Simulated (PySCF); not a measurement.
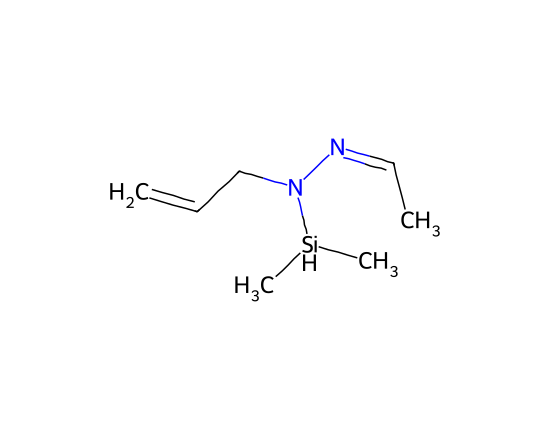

Question: Write the SMILES.

Answer: C=CCN(/N=C\C)[SiH](C)C

Question: What is the molecular formula?

Answer: C7H16N2Si.

Question: An optimisation with PBE0-D3(BJ)/def2-SVP gave a structure of which point group?

Answer: C1. Other conformers may differ.

More results for the same structure follow; atom numbers are the same in all pictures, views and colours differ. The geometry was computed by an optimisation with PBE0-D3(BJ)/def2-SVP. No frequency run is at hand to confirm it as a minimum.

**Shape**

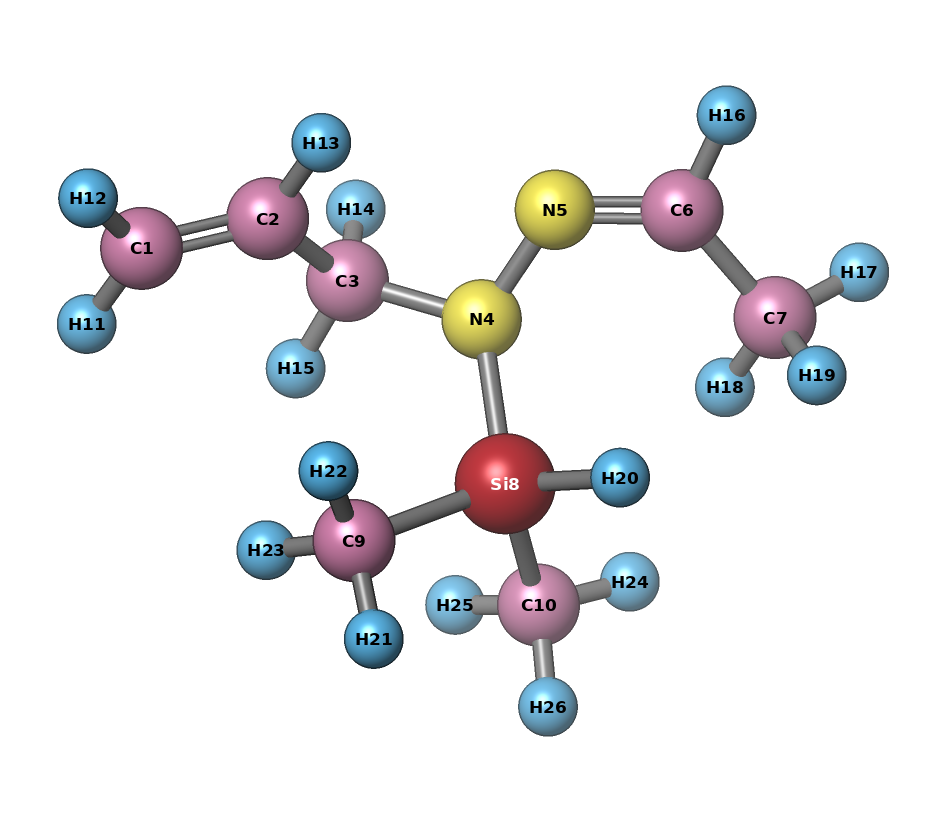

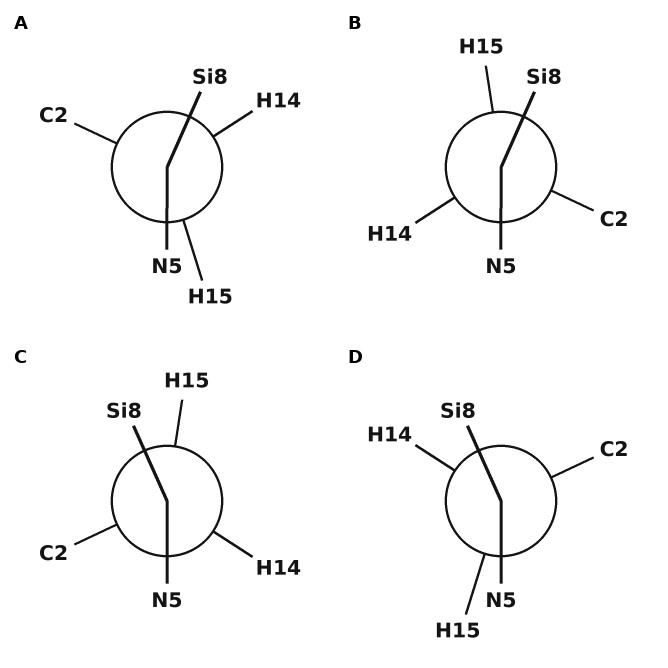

Distant atoms are faded towards the background colour. Bonds that would overlap in a projection are set slightly apart. No frequency run is at hand to confirm it as a minimum.

Question: Which Newman projection shows the view along N4–C3, with N4 in front?

Answer: B. The torsion angle Si8–N4–C3–C2 is 91°, about perpendicular.

**Bond orders**

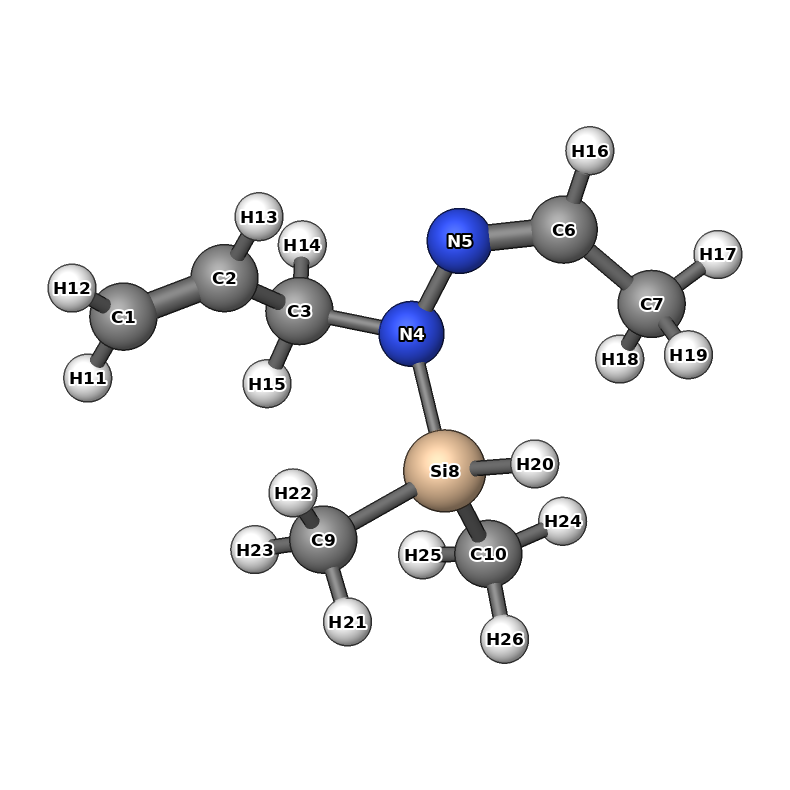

The thickness of each stick grows with its Mayer bond order. No frequency run is at hand to confirm it as a minimum. Level of theory: PBE0/pcSseg-1 in acetone (IEF-PCM) (PySCF 2.14.0).

Question: Which bond between heavy atoms has the lowest Mayer bond order?

Answer: N4–Si8, 0.77, at 1.778 Å.

List the Mayer bond orders of C1–C2, C2–C3, C3–N4, N4–N5, N4–Si8, N5–C6, C6–C7, Si8–C9, Si8–C10 (bonds between heavy atoms, one of each equivalent set).

| bond | Mayer order | length (Å) |
| --- | --- | --- |
| C1–C2 | 1.97 | 1.333 |
| C2–C3 | 1.01 | 1.500 |
| C3–N4 | 0.94 | 1.459 |
| N4–N5 | 1.02 | 1.366 |
| N4–Si8 | 0.77 | 1.778 |
| N5–C6 | 1.88 | 1.278 |
| C6–C7 | 1.04 | 1.495 |
| Si8–C9 | 0.98 | 1.877 |
| Si8–C10 | 0.97 | 1.879 |

**Dipole moment**

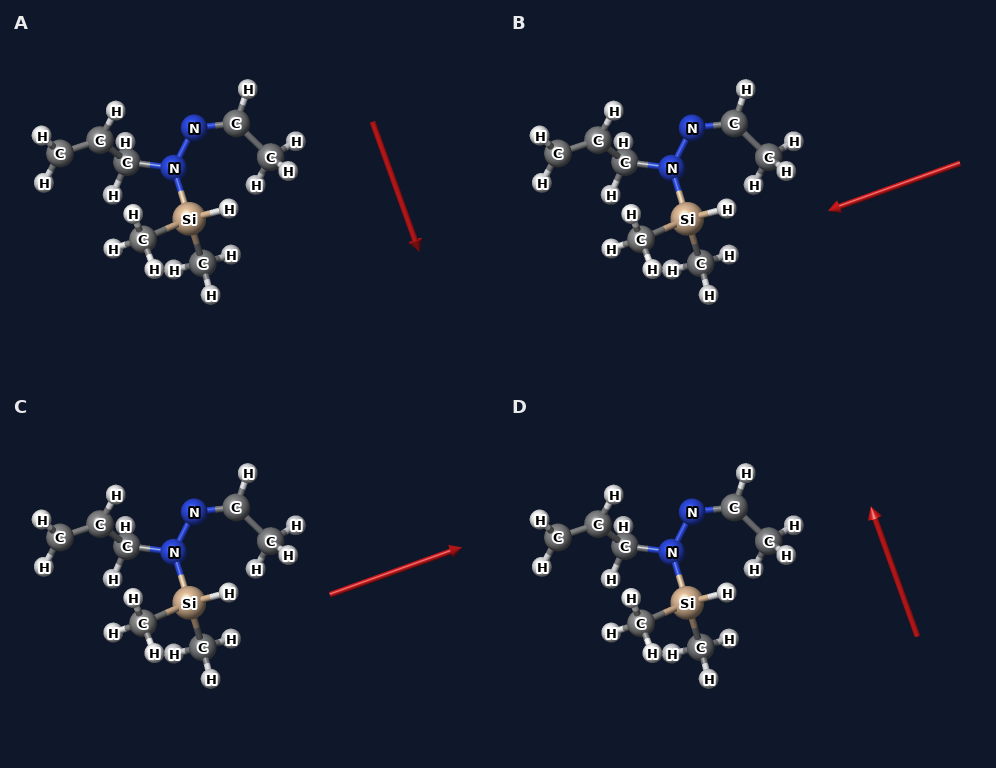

The same molecule four times, each with an arrow. No frequency run is at hand to confirm it as a minimum. Method: PBE0/pcSseg-1 in dimethylsulfoxide (IEF-PCM) (PySCF 2.14.0).

Question: Which arrow points along the dipole moment, from the negative to the positive end?

Answer: A. The dipole moment is 2.55 D.

**NMR shielding**

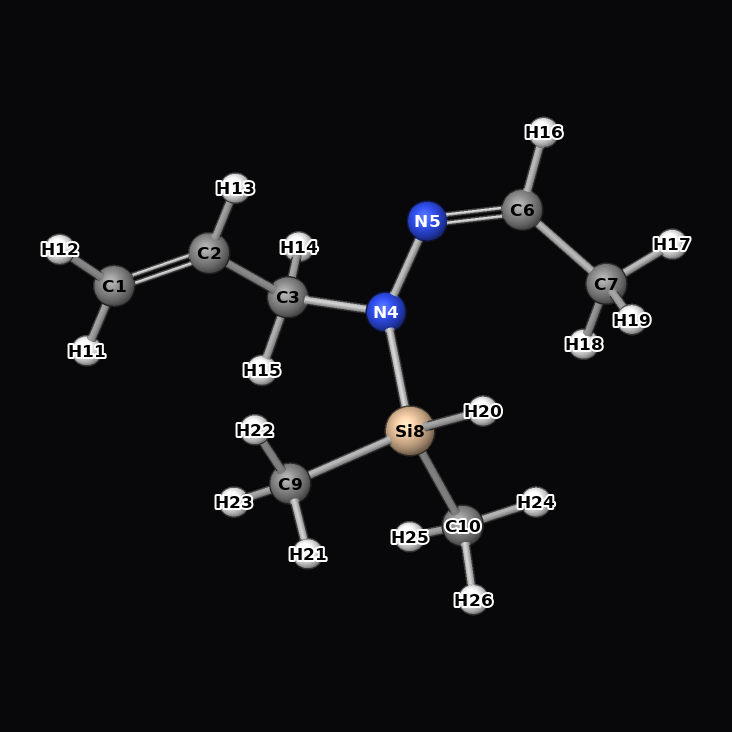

The questions are on isotropic NMR shieldings of the H atoms. No frequency run is at hand to confirm it as a minimum. Level of theory: GIAO PBE/pcSseg-1 NMR shielding, non-relativistic, gas phase (PySCF 2.14.0).

Question: Which H atom is the most shielded (lowest chemical shift)?

Answer: H21 (31.30 ppm).

Question: Which H atom is the least shielded (highest chemical shift)?

Answer: H13 (24.25 ppm).

Question: How wide is the range of H shifts?

Answer: 7.05 ppm.

List the isotropic NMR shieldings of the H atoms.

```json
{"atom": "H11", "σ (ppm)": "26.03"}
{"atom": "H12", "σ (ppm)": "25.99"}
{"atom": "H13", "σ (ppm)": "24.25"}
{"atom": "H14", "σ (ppm)": "27.43"}
{"atom": "H15", "σ (ppm)": "27.87"}
{"atom": "H16", "σ (ppm)": "24.55"}
{"atom": "H17", "σ (ppm)": "29.63"}
{"atom": "H18", "σ (ppm)": "28.93"}
{"atom": "H19", "σ (ppm)": "29.18"}
{"atom": "H20", "σ (ppm)": "26.30"}
{"atom": "H21", "σ (ppm)": "31.30"}
{"atom": "H22", "σ (ppm)": "30.67"}
{"atom": "H23", "σ (ppm)": "30.88"}
{"atom": "H24", "σ (ppm)": "30.67"}
{"atom": "H25", "σ (ppm)": "30.75"}
{"atom": "H26", "σ (ppm)": "31.19"}
```

Wall-clock times with 26 atoms in the input: PBE0/pcSseg-1 NMR shielding (2 runs), 60 to 63 s each; PBE/pcSseg-1 NMR shielding, 75 s; PBE0-D3(BJ)/def2-SVP geometry optimisation, 11 min. They ran on one thread of Arm Neoverse V2. Each time covers all that its run computed. The hosts were shared, so the times are rough.
